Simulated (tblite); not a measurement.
## C₂H₇FNSi₂: geometry relaxation (part 3 of 4)

C₂H₇FNSi₂, multiplicity 2; GFN2-xTB geometry optimisation, gas phase (tblite 0.8.0). It belongs to a series of runs on one base structure; here: H removed from Si.

Geometry of the input (Å):
```
C  -2.4384  1.1850  -0.1431
N  -1.3560  0.6697  0.2497
Si -0.7667  -0.8925  -0.3593
F  -1.1048  -1.1089  -2.0069
Si 1.4050  -1.0737  0.0723
C  2.2886  0.4180  -0.6072
H  -3.0875  0.7084  -0.8941
H  -2.7387  2.1504  0.2839
H  -1.4784  -1.9630  0.3684
H  1.9139  -2.2541  -0.6260
H  1.5835  1.2493  -0.7786
H  2.7428  0.1644  -1.5765
H  3.0324  0.7474  0.1578
```

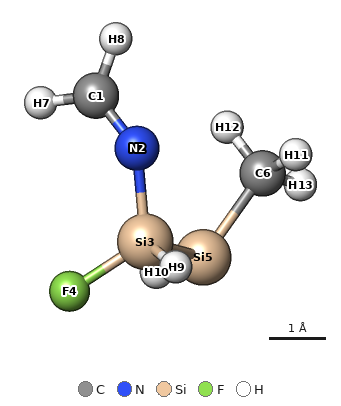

**Figure 1.** The geometry at step 139 of the log (ball-and-stick view, seen at a tilt; atoms are numbered from 1 in the order of the input).

Trajectory as extended XYZ, continued:
```
13
Properties=species:S:1:pos:R:3:forces:R:3 step=107 energy=-515.45499
C    -2.0650    1.2690   -0.4200   -0.0120  -0.0170   0.0030
N    -1.4856    0.3078    0.1481   -0.0260   0.0610  -0.0230
Si   -0.9495   -1.2605   -0.2059    0.0070   0.0110  -0.0020
F    -1.3766   -1.8541   -1.6663   -0.0180  -0.0320   0.0360
Si    1.3367   -1.1348   -0.1189   -0.0230   0.0250  -0.0270
C     2.0725    0.5936   -0.4499    0.0040  -0.0050  -0.0200
H    -2.5112    1.2271   -1.4187    0.0560   0.0010   0.0730
H    -2.1431    2.2182    0.1060   -0.0240  -0.0310  -0.0430
H    -1.6346   -2.1550    0.7126    0.0100   0.0090  -0.0240
H     2.0979   -2.0684   -0.9708    0.0150  -0.0260  -0.0270
H     1.6570    1.3323    0.2301   -0.0010   0.0050  -0.0060
H     1.8440    0.9176   -1.4654    0.0070   0.0030   0.0380
H     3.1533    0.6077   -0.3404    0.0050  -0.0040   0.0230
13
Properties=species:S:1:pos:R:3:forces:R:3 step=111 energy=-515.45903
C    -2.0254    1.2767   -0.4659   -0.0220   0.0310  -0.0110
N    -1.4907    0.3033    0.1245    0.0570  -0.0110   0.0000
Si   -0.9516   -1.2716   -0.1833   -0.0250   0.0050  -0.0170
F    -1.3991   -1.9439   -1.6011   -0.0170  -0.0240  -0.0060
Si    1.3354   -1.1566   -0.1796    0.0190  -0.0210  -0.0040
C     2.0383    0.5992   -0.4087    0.0160  -0.0460  -0.0340
H    -2.4675    1.2345   -1.4648    0.0370  -0.0070   0.0330
H    -2.0647    2.2385    0.0401   -0.0450  -0.0190  -0.0240
H    -1.6013   -2.1387    0.7813   -0.0250  -0.0060   0.0370
H     2.0942   -2.0278   -1.1027   -0.0310   0.0200  -0.0090
H     1.6648    1.2777    0.3516   -0.0050   0.0180   0.0180
H     1.7406    0.9956   -1.3770   -0.0080   0.0520  -0.0260
H     3.1226    0.6136   -0.3741    0.0500   0.0090   0.0450
13
Properties=species:S:1:pos:R:3:forces:R:3 step=114 energy=-515.46158
C    -2.0033    1.2801   -0.4932    0.0410  -0.0180   0.0250
N    -1.4690    0.3107    0.1070    0.0290  -0.0040  -0.0200
Si   -0.9518   -1.2757   -0.1761   -0.0100  -0.0300   0.0100
F    -1.4252   -1.9987   -1.5602   -0.0150   0.0010  -0.0160
Si    1.3368   -1.1720   -0.2255   -0.0040   0.0000   0.0100
C     2.0223    0.5984   -0.3841   -0.0220   0.0530   0.0230
H    -2.4654    1.2219   -1.4792   -0.0050  -0.0140  -0.0370
H    -2.0133    2.2549   -0.0135   -0.0430  -0.0040   0.0130
H    -1.5814   -2.1214    0.8223   -0.0190   0.0240   0.0360
H     2.0894   -2.0059   -1.1866   -0.0330   0.0310  -0.0170
H     1.6654    1.2345    0.4242    0.0260  -0.0580  -0.0350
H     1.6831    1.0484   -1.3165    0.0490   0.0130   0.0010
H     3.1079    0.6252   -0.3781    0.0070   0.0040   0.0080
13
Properties=species:S:1:pos:R:3:forces:R:3 step=118 energy=-515.46848
C    -1.9489    1.2829   -0.5664   -0.0110  -0.0240  -0.0270
N    -1.4427    0.3107    0.0552    0.0040  -0.0430   0.0380
Si   -0.9527   -1.2958   -0.1371    0.0000  -0.0490  -0.0190
F    -1.4585   -2.1288   -1.4487   -0.0040   0.0490   0.0540
Si    1.3339   -1.1951   -0.3256   -0.0270   0.0380  -0.0440
C     1.9897    0.5942   -0.3220    0.0510  -0.0620  -0.0110
H    -2.4373    1.2105   -1.5396    0.0130  -0.0270  -0.0250
H    -1.9197    2.2757   -0.1229    0.0010  -0.0620   0.0280
H    -1.5326   -2.0757    0.9479    0.0060   0.1060  -0.0390
H     2.0323   -1.8765   -1.4345   -0.0260  -0.0180  -0.0290
H     1.6752    1.1005    0.5840    0.0010   0.0990   0.0220
H     1.5835    1.1468   -1.1681    0.0190   0.0180   0.0340
H     3.0735    0.6512   -0.3818   -0.0260  -0.0250   0.0200
13
Properties=species:S:1:pos:R:3:forces:R:3 step=121 energy=-515.47473
C    -1.9071    1.2738   -0.6200   -0.0760   0.0470  -0.0060
N    -1.4455    0.3033    0.0371    0.0200  -0.0860   0.0890
Si   -0.9565   -1.3070   -0.1040    0.0080  -0.0820  -0.0780
F    -1.5088   -2.2030   -1.3550    0.0190   0.0750   0.0700
Si    1.3160   -1.1978   -0.4135    0.0240   0.0320  -0.0770
C     1.9703    0.5857   -0.2798    0.0490  -0.0380   0.1420
H    -2.3687    1.1941   -1.6032   -0.0100  -0.0500  -0.0910
H    -1.8825    2.2741   -0.1931    0.0360  -0.0640   0.0420
H    -1.4761   -2.0478    1.0362   -0.0150   0.1190  -0.0300
H     1.9716   -1.7600   -1.6156   -0.0630  -0.0120   0.0030
H     1.6950    1.0152    0.6790    0.0050   0.0500   0.0090
H     1.5402    1.2155   -1.0505   -0.0910   0.0660  -0.0980
H     3.0477    0.6546   -0.3774    0.0940  -0.0560   0.0250
13
Properties=species:S:1:pos:R:3:forces:R:3 step=125 energy=-515.48496
C    -1.8768    1.2402   -0.6731    0.0410   0.1240   0.0540
N    -1.4484    0.2808    0.0232   -0.0580   0.0330  -0.0180
Si   -0.9535   -1.3267   -0.0876   -0.0800  -0.0980   0.0720
F    -1.5668   -2.2943   -1.2472    0.0120   0.0460   0.0240
Si    1.2750   -1.1536   -0.5473    0.0600  -0.0680   0.1710
C     1.9703    0.5848   -0.2220    0.0040  -0.0510  -0.0150
H    -2.2991    1.1394   -1.6738   -0.0370   0.0110   0.0110
H    -1.8233    2.2493   -0.2622   -0.0590  -0.1150  -0.0770
H    -1.4006   -1.9724    1.1361   -0.0140   0.0260  -0.0430
H     1.8205   -1.6025   -1.8325    0.0550  -0.0160  -0.1940
H     1.7175    0.9230    0.7751    0.0230   0.0050   0.1340
H     1.5349    1.3000   -0.9099   -0.0540   0.1100  -0.1460
H     3.0459    0.6324   -0.3387    0.1070  -0.0050   0.0280
13
Properties=species:S:1:pos:R:3:forces:R:3 step=128 energy=-515.49225
C    -1.8682    1.2361   -0.6886   -0.0160  -0.0310  -0.0240
N    -1.4530    0.2786    0.0183   -0.0380   0.0250  -0.0090
Si   -0.9472   -1.3277   -0.0669    0.0170  -0.0050   0.0010
F    -1.5578   -2.3101   -1.2137   -0.0010   0.0200   0.0110
Si    1.2822   -1.1636   -0.5693    0.0630  -0.0450  -0.0620
C     1.9676    0.5760   -0.2108    0.0280   0.0010  -0.0380
H    -2.2751    1.1340   -1.6963   -0.0170  -0.0180   0.0060
H    -1.8364    2.2417   -0.2819   -0.0200   0.0360   0.0090
H    -1.3977   -1.9451    1.1666   -0.0130  -0.0080  -0.0050
H     1.7904   -1.5491   -1.9086   -0.0420   0.0450   0.0490
H     1.7197    0.8794    0.8010    0.0250   0.0230   0.0550
H     1.5265    1.3127   -0.8799   -0.0220  -0.0150  -0.0220
H     3.0446    0.6377   -0.3296    0.0380  -0.0280   0.0280
13
Properties=species:S:1:pos:R:3:forces:R:3 step=132 energy=-515.49581
C    -1.8682    1.2214   -0.7040   -0.0060  -0.0250   0.0480
N    -1.4594    0.2755    0.0226   -0.0290   0.0860  -0.0730
Si   -0.9304   -1.3254   -0.0487    0.0210   0.0150   0.0030
F    -1.5552   -2.3242   -1.1726    0.0070   0.0060  -0.0220
Si    1.2908   -1.1619   -0.6080   -0.0400   0.0130   0.0010
C     1.9819    0.5661   -0.1980    0.0370  -0.0520   0.0480
H    -2.2496    1.1048   -1.7205   -0.0070  -0.0070   0.0190
H    -1.8625    2.2310   -0.3008   -0.0270  -0.0140  -0.0320
H    -1.3947   -1.9128    1.1922    0.0200  -0.0420   0.0330
H     1.7109   -1.4600   -1.9958    0.0070   0.0130   0.0020
H     1.7286    0.8391    0.8227    0.0020   0.0260   0.0070
H     1.5416    1.3167   -0.8517    0.0170   0.0040  -0.0020
H     3.0616    0.6302   -0.2971   -0.0020  -0.0230  -0.0310
13
Properties=species:S:1:pos:R:3:forces:R:3 step=135 energy=-515.49753
C    -1.8710    1.2202   -0.7053   -0.0150   0.0050  -0.0040
N    -1.4670    0.2782    0.0270    0.0060   0.0050   0.0320
Si   -0.9302   -1.3205   -0.0385   -0.0240  -0.0320   0.0280
F    -1.5501   -2.3140   -1.1703    0.0000   0.0020  -0.0240
Si    1.2862   -1.1615   -0.6092   -0.0130   0.0150   0.0210
C     1.9883    0.5595   -0.1940   -0.0320   0.0160   0.0350
H    -2.2364    1.0951   -1.7257   -0.0280   0.0140  -0.0120
H    -1.8733    2.2314   -0.3072   -0.0310  -0.0060  -0.0250
H    -1.3912   -1.9309    1.1962    0.0340   0.0200  -0.0150
H     1.6913   -1.4327   -2.0059    0.0120  -0.0070  -0.0170
H     1.7347    0.8459    0.8232    0.0280  -0.0180   0.0140
H     1.5486    1.3086   -0.8500    0.0170   0.0140  -0.0230
H     3.0658    0.6211   -0.3001    0.0460  -0.0280  -0.0090
13
Properties=species:S:1:pos:R:3:forces:R:3 step=139 energy=-515.50118
C    -1.8857    1.1928   -0.7230   -0.0310   0.0100  -0.0130
N    -1.4723    0.2842    0.0463   -0.0120  -0.0230  -0.0020
Si   -0.9270   -1.3153   -0.0132   -0.0390   0.0030  -0.0630
F    -1.5652   -2.3114   -1.1364    0.0150   0.0340   0.0510
Si    1.2604   -1.1322   -0.6711    0.0170   0.0200   0.0710
C     2.0183    0.5422   -0.1704    0.0580   0.0080  -0.0910
H    -2.2336    1.0300   -1.7439   -0.0330  -0.0140  -0.0190
H    -1.9154    2.2154   -0.3622   -0.0190   0.0410   0.0150
H    -1.3546   -1.9083    1.2378    0.0120  -0.0210   0.0140
H     1.5742   -1.2876   -2.1054    0.0340  -0.0260  -0.0720
H     1.7625    0.7962    0.8525   -0.0080   0.0200   0.0460
H     1.6335    1.3340   -0.8127   -0.0180  -0.0080   0.0530
H     3.1004    0.5604   -0.2581    0.0250  -0.0430   0.0100
13
Properties=species:S:1:pos:R:3:forces:R:3 step=142 energy=-515.50607
C    -1.9372    1.1818   -0.7297   -0.0600  -0.0010  -0.0160
N    -1.4743    0.3096    0.0547   -0.0370  -0.1480  -0.0820
Si   -0.9264   -1.2929   -0.0118   -0.0070  -0.0130  -0.0220
F    -1.5604   -2.3165   -1.1166    0.0120   0.1080   0.0970
Si    1.2481   -1.1071   -0.7137   -0.0050   0.0520   0.0500
C     2.0719    0.5207   -0.1620   -0.0110   0.0000  -0.0050
H    -2.3186    0.9829   -1.7330   -0.0080  -0.0390   0.0150
H    -1.9844    2.2111   -0.3977   -0.0050   0.1100   0.0300
H    -1.3206   -1.8858    1.2532    0.0150   0.0110  -0.0330
H     1.5037   -1.1937   -2.1651    0.0460  -0.0370  -0.0840
H     1.7865    0.7648    0.8565    0.0210   0.0090   0.0470
H     1.7517    1.3502   -0.7923    0.0220  -0.0530   0.0210
H     3.1556    0.4754   -0.2022    0.0180  -0.0010  -0.0170
13
Properties=species:S:1:pos:R:3:forces:R:3 step=146 energy=-515.51920
C    -2.1908    1.2014   -0.7211    0.1160  -0.0180  -0.0050
N    -1.6063    0.3317   -0.0208    0.0860   0.0380   0.0810
Si   -0.9224   -1.2111   -0.0687    0.0630   0.1360   0.1130
F    -1.5820   -2.3067   -1.0644   -0.0380  -0.1210  -0.2120
Si    1.2587   -1.0507   -0.7665   -0.1100  -0.0720  -0.1480
C     2.2383    0.4546   -0.1473   -0.1880  -0.1640   0.2740
H    -2.6528    1.0009   -1.6853   -0.0890  -0.0060  -0.0940
H    -2.2349    2.2271   -0.3642   -0.0580  -0.0270   0.0170
H    -1.2180   -1.7999    1.2251    0.0290   0.0340   0.0770
H     1.6069   -1.1570   -2.2052   -0.0420  -0.0240   0.0470
H     1.9030    0.7346    0.8473    0.0800  -0.0070   0.0700
H     2.0980    1.3137   -0.7780   -0.1220   0.3110  -0.2980
H     3.2979    0.2618   -0.1107    0.2730  -0.0810   0.0770
13
Properties=species:S:1:pos:R:3:forces:R:3 step=149 energy=-515.53534
C    -2.1849    1.1788   -0.7360    0.0080  -0.0270   0.0050
N    -1.5753    0.3539   -0.0006   -0.0390   0.0680  -0.0450
Si   -0.9060   -1.1983   -0.0495    0.0110   0.0170   0.0540
F    -1.5834   -2.2852   -1.0535   -0.0010  -0.0170  -0.0590
Si    1.2467   -1.0338   -0.8159   -0.0220   0.0300  -0.0210
C     2.2456    0.4382   -0.1288    0.0350  -0.0420  -0.0320
H    -2.6476    0.9362   -1.6954    0.0100  -0.0260   0.0330
H    -2.2804    2.2097   -0.4060   -0.0020  -0.0170   0.0050
H    -1.1836   -1.7708    1.2583    0.0250   0.0310  -0.0090
H     1.5157   -1.0667   -2.2727    0.0060   0.0030   0.0320
H     1.9066    0.6984    0.8701    0.0320  -0.0050   0.0090
H     2.1332    1.3220   -0.7535   -0.0400  -0.0170   0.0080
H     3.3089    0.2181   -0.0761   -0.0250   0.0020   0.0200
13
Properties=species:S:1:pos:R:3:forces:R:3 step=153 energy=-515.54022
C    -2.2834    1.1687   -0.7330   -0.0020  -0.0310   0.0100
N    -1.6083    0.3943    0.0001   -0.0590   0.0870  -0.0300
Si   -0.8893   -1.1362   -0.0578   -0.0060  -0.0430   0.0020
F    -1.5756   -2.2274   -1.0552    0.0030  -0.0030  -0.0010
Si    1.2479   -1.0107   -0.8590    0.0610   0.0180   0.0060
C     2.3127    0.3870   -0.1185   -0.0180   0.0480   0.0020
H    -2.7451    0.8825   -1.6811    0.0120  -0.0040   0.0340
H    -2.4473    2.1918   -0.4065    0.0120  -0.0060  -0.0180
H    -1.1194   -1.6979    1.2634    0.0020   0.0020  -0.0020
H     1.5230   -1.0076   -2.3140   -0.0070   0.0060   0.0220
H     1.9513    0.6702    0.8682    0.0240  -0.0340  -0.0440
H     2.2701    1.2749   -0.7481    0.0070  -0.0260   0.0480
H     3.3590    0.1109   -0.0182   -0.0280  -0.0140  -0.0270
13
Properties=species:S:1:pos:R:3:forces:R:3 step=156 energy=-515.54120
C    -2.3055    1.1659   -0.7310   -0.0040   0.0130  -0.0110
N    -1.6155    0.4061    0.0024    0.0160  -0.0150  -0.0060
Si   -0.8916   -1.1250   -0.0626    0.0140   0.0240  -0.0050
F    -1.5804   -2.2138   -1.0616    0.0090   0.0050   0.0190
Si    1.2497   -1.0031   -0.8624   -0.0010   0.0030  -0.0140
C     2.3258    0.3815   -0.1164   -0.0190   0.0100  -0.0050
H    -2.7796    0.8614   -1.6660   -0.0080   0.0010   0.0050
H    -2.4638    2.1953   -0.4215   -0.0020  -0.0160  -0.0120
H    -1.1055   -1.6844    1.2621   -0.0130  -0.0100  -0.0050
H     1.5334   -1.0040   -2.3162   -0.0130   0.0080   0.0310
H     1.9615    0.6643    0.8683    0.0270  -0.0160  -0.0170
H     2.3015    1.2712   -0.7429    0.0020  -0.0120   0.0340
H     3.3657    0.0851   -0.0119   -0.0080   0.0040  -0.0140
13
Properties=species:S:1:pos:R:3:forces:R:3 step=159 energy=-515.54191
C    -2.3101    1.1607   -0.7364    0.0080  -0.0350   0.0160
N    -1.6014    0.4157   -0.0041   -0.0130   0.0290  -0.0220
Si   -0.8885   -1.1206   -0.0595    0.0020   0.0090  -0.0250
F    -1.5865   -2.2030   -1.0604    0.0190   0.0020   0.0340
Si    1.2487   -0.9944   -0.8701   -0.0150   0.0020  -0.0060
C     2.3320    0.3779   -0.1111   -0.0170  -0.0010  -0.0140
H    -2.8165    0.8327   -1.6461    0.0040   0.0030   0.0000
H    -2.4550    2.1982   -0.4502    0.0010  -0.0030  -0.0010
H    -1.1043   -1.6809    1.2654   -0.0050   0.0030  -0.0220
H     1.5220   -0.9855   -2.3259   -0.0080   0.0120   0.0390
H     1.9688    0.6566    0.8749    0.0160  -0.0200  -0.0090
H     2.3182    1.2730   -0.7297    0.0000  -0.0110   0.0230
H     3.3681    0.0699   -0.0064    0.0090   0.0080  -0.0120
13
Properties=species:S:1:pos:R:3:forces:R:3 step=163 energy=-515.54291
C    -2.3475    1.1493   -0.7430   -0.0080   0.0350  -0.0160
N    -1.6044    0.4391   -0.0125    0.0240  -0.0270   0.0000
Si   -0.8781   -1.0924   -0.0621   -0.0320  -0.0310   0.0210
F    -1.5896   -2.1849   -1.0415    0.0140  -0.0100   0.0030
Si    1.2496   -0.9792   -0.8935    0.0120   0.0190   0.0190
C     2.3599    0.3535   -0.1024    0.0320  -0.0040  -0.0040
H    -2.8718    0.7917   -1.6310    0.0080  -0.0120  -0.0020
H    -2.5005    2.1911   -0.4796   -0.0210   0.0230   0.0010
H    -1.0891   -1.6479    1.2669    0.0180   0.0210  -0.0240
H     1.5108   -0.9287   -2.3489   -0.0060   0.0050   0.0120
H     1.9927    0.6255    0.8837    0.0100  -0.0180   0.0050
H     2.3733    1.2582   -0.7060   -0.0080   0.0020   0.0100
H     3.3904    0.0252    0.0101   -0.0420  -0.0030  -0.0250
13
Properties=species:S:1:pos:R:3:forces:R:3 step=166 energy=-515.54572
C    -2.3989    1.1323   -0.7731   -0.0760   0.0820  -0.0810
N    -1.6230    0.4754   -0.0295    0.0750  -0.1600   0.0290
Si   -0.8670   -1.0466   -0.0646    0.0050   0.0040   0.0800
F    -1.6004   -2.1817   -0.9749    0.0090  -0.0030  -0.0340
Si    1.2405   -0.9328   -0.9469   -0.0410  -0.0150   0.0080
C     2.3963    0.3065   -0.0763    0.0180   0.0140  -0.0590
H    -2.9081    0.7345   -1.6534    0.0110  -0.0250   0.0090
H    -2.6026    2.1696   -0.5318   -0.0140   0.0670   0.0070
H    -1.0215   -1.5685    1.2868    0.0110   0.0390  -0.0310
H     1.4827   -0.7908   -2.4007   -0.0110   0.0090   0.0340
H     2.0467    0.5244    0.9295    0.0150  -0.0080  -0.0170
H     2.4376    1.2456   -0.6254   -0.0070  -0.0120   0.0580
H     3.4132   -0.0673    0.0006    0.0040   0.0090  -0.0030
13
Properties=species:S:1:pos:R:3:forces:R:3 step=170 energy=-515.55141
C    -2.4689    1.1117   -0.8216    0.0810  -0.0230   0.0860
N    -1.6487    0.4979   -0.0805   -0.1330   0.0980  -0.0760
Si   -0.8633   -1.0044   -0.0589    0.0470   0.0680   0.0300
F    -1.5671   -2.2033   -0.9025   -0.0460  -0.0630  -0.0640
Si    1.2173   -0.8581   -0.9887    0.0420   0.0050  -0.0580
C     2.4548    0.2470   -0.0504   -0.0990  -0.0400  -0.0760
H    -3.0077    0.6527   -1.6520   -0.0050   0.0240  -0.0100
H    -2.6797    2.1614   -0.6258    0.0300  -0.0930  -0.0130
H    -0.9711   -1.4590    1.3151   -0.0040  -0.0020   0.0610
H     1.4120   -0.5839   -2.4323   -0.0040  -0.0040   0.0570
H     2.1491    0.3713    0.9816   -0.0250   0.0120   0.1080
H     2.5142    1.2337   -0.4974   -0.0110   0.0770  -0.0190
H     3.4547   -0.1666   -0.0464    0.1270  -0.0570  -0.0260
```

The GFN2-xTB geometry optimisation behind this (13 atoms in its input) needed 1.4 s of wall time on one thread of Arm Neoverse V1, with a peak memory of 0.18 GiB. The host was shared with other jobs.
